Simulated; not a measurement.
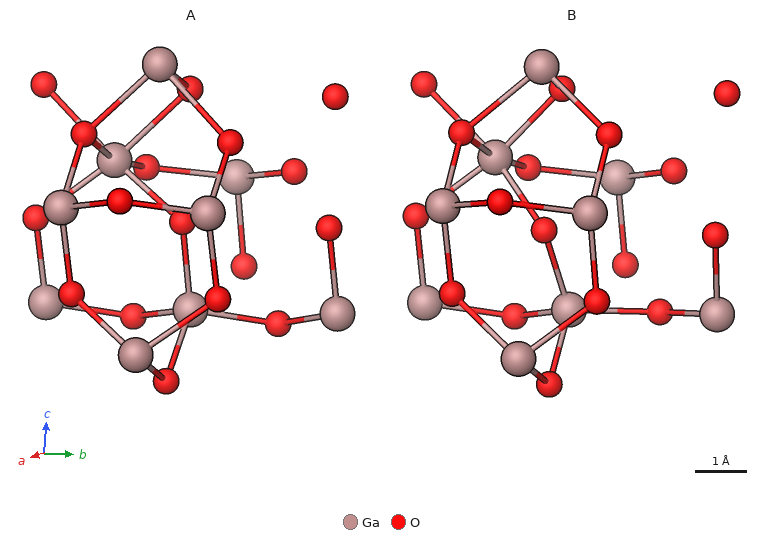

Two geometries of a defect cell of composition Ga$_{63}$O$_{96}$ (cell charge +1), drawn at one scale. One is the start of a relaxation, the other its converged end. A ball-and-stick model of the atoms within 4.2 Å of the atom that moves most (axes of the cell of the calculation (origin shifted)), seen slightly off an axis.

Theory: DFT, PBEsol, PAW, plane waves. (plane-wave cutoff 420 eV; k-point mesh 1 × 1 × 1; mesh shifted by (0.25, 0.25, 0.25); collinear spin; atoms relaxed in a fixed cell; force threshold 0.03 eV/Å; at most 80 steps)

> Which geometry has the lower energy?

Structure B is the relaxed one. An O atom moves most: 0.48 Å along [2 −2 −1]. By element the largest moves are O 0.48 Å, Ga 0.10 Å. The cell stays as it was. Near-neighbour distances that change, for instance: Ga–O 2.116 → 1.942 Å, Ga–O 2.124 → 2.001 Å, Ga–O 1.888 → 1.978 Å, Ga–O 1.997 → 1.929 Å. Among the angles between lasting bonds that change: O–Ga–O 80.5° → 93.9°, O–Ga–O 103.4° → 92.0°, O–Ga–O 119.0° → 110.3°. Over 7 geometry steps the energy falls by 2.373 eV per cell of the calculation. Largest force component: 1.3 eV/Å at the start, 0.024 eV/Å at the end. The program noted that the starting moments weren't kept.

Limits of the set-up: the cell is charged, on a uniform background, and energies carry no finite-size correction.

The PBEsol relaxation behind this (159 atoms in its input) took 26 s (wall time) on one NVIDIA GB200 GPU, with 8 threads of Arm Neoverse V2. The command was `dft run in.yaml --threads 8 --pin off --max-ram 118750MiB --runs-dir r --events-out ev --progress --plain --backend cuda --devices 0, --max-vram 170GiB`. The host was shared, so the time is rough. The program was a development build.
